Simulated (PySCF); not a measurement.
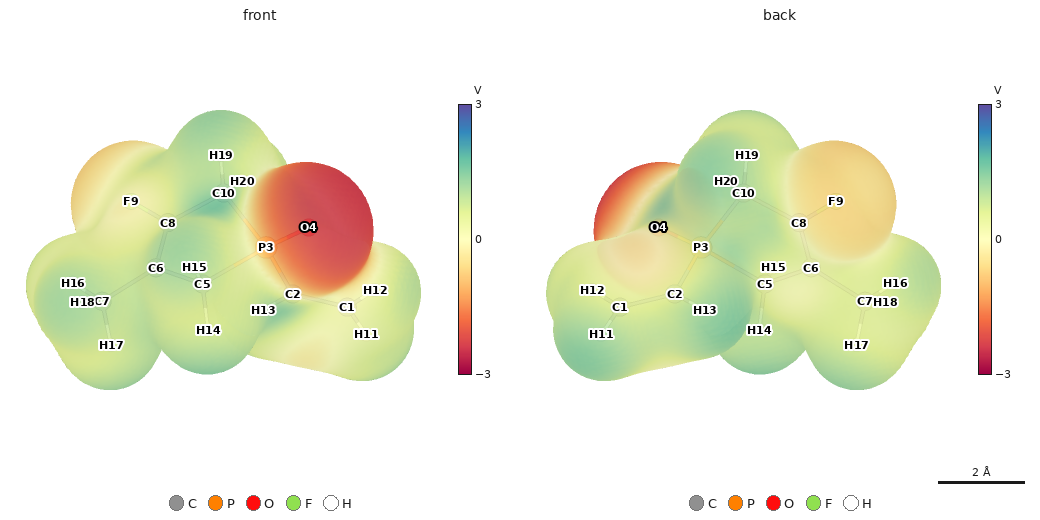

The picture shows: C7H10FOP. The molecular electrostatic potential painted on the density surface at 0.004 e/bohr³, seen from the front and from behind; red is negative and blue positive.

Geometry: GFN2-xTB.

Theory: PBE0/pcSseg-1, SCF density, gas phase, non-relativistic in PySCF.

| atom | x (Å) | y (Å) | z (Å) |
| --- | --- | --- | --- |
| C | 3.1609 | -0.3374 | -0.9039 |
| C | 1.8418 | -0.3138 | -0.8254 |
| P | 1.0565 | 0.7655 | 0.3996 |
| O | 1.9762 | 1.5524 | 1.2240 |
| C | -0.1746 | -0.3076 | 1.2688 |
| C | -1.3713 | -0.2922 | 0.3618 |
| C | -2.4300 | -1.3348 | 0.4989 |
| C | -1.3744 | 0.7077 | -0.5126 |
| F | -2.3734 | 0.8975 | -1.4044 |
| C | -0.2457 | 1.6826 | -0.5418 |
| H | 3.6993 | -0.9537 | -1.6060 |
| H | 3.7440 | 0.2850 | -0.2430 |
| H | 1.2012 | -0.9110 | -1.4577 |
| H | 0.2003 | -1.3169 | 1.4497 |
| H | -0.3975 | 0.1466 | 2.2396 |
| H | -3.2413 | -1.1500 | -0.2002 |
| H | -2.0133 | -2.3231 | 0.3045 |
| H | -2.8289 | -1.3355 | 1.5127 |
| H | -0.4851 | 2.6074 | -0.0079 |
| H | 0.0504 | 1.9420 | -1.5598 |

**Describe the electrostatic potential map.**

The most negative region (about −2.4 V) lies over O4, the most positive (about +1.5 V) over the C, H and P atoms. O4 is a likely acceptor of a hydrogen bond.

**What dipole moment does the calculation give?**

Its dipole moment is 3.04 D.

Run time: the PBE0/pcSseg-1 NMR shielding run behind this (20 atoms in its input) took 61 s of wall time on one thread of Arm Neoverse V1, with a peak memory of 1 GiB. The host was shared, so the time is rough.
